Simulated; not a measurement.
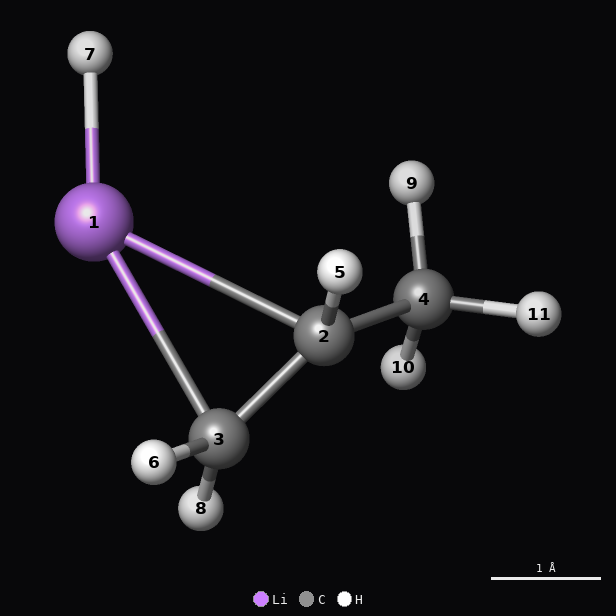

Orthographic view with a scale bar. Computed geometry: PBE-D4/def2-SVP optimisation. No frequency run is at hand to confirm it as a minimum.

Write Cartesian coordinates in Å in the frame of the picture: x to the right, y up, z towards the viewer, origin at the mean of the atomic positions.

```xyz
11
C3H7Li
Li  -1.81   0.85  -0.14
C    0.31  -0.20   0.58
C   -0.66  -1.15   0.57
C    1.22   0.14  -0.55
H    0.45   0.39   1.51
H   -1.26  -1.36   1.47
H   -1.85   2.40  -0.60
H   -0.83  -1.79  -0.31
H    1.11   1.21  -0.84
H    1.04  -0.49  -1.45
H    2.28   0.00  -0.24
```

The run behind this (11 atoms in its input) needed 31 s of wall time on 2 threads of Arm Neoverse V1. The host was shared, and the program was a development build.
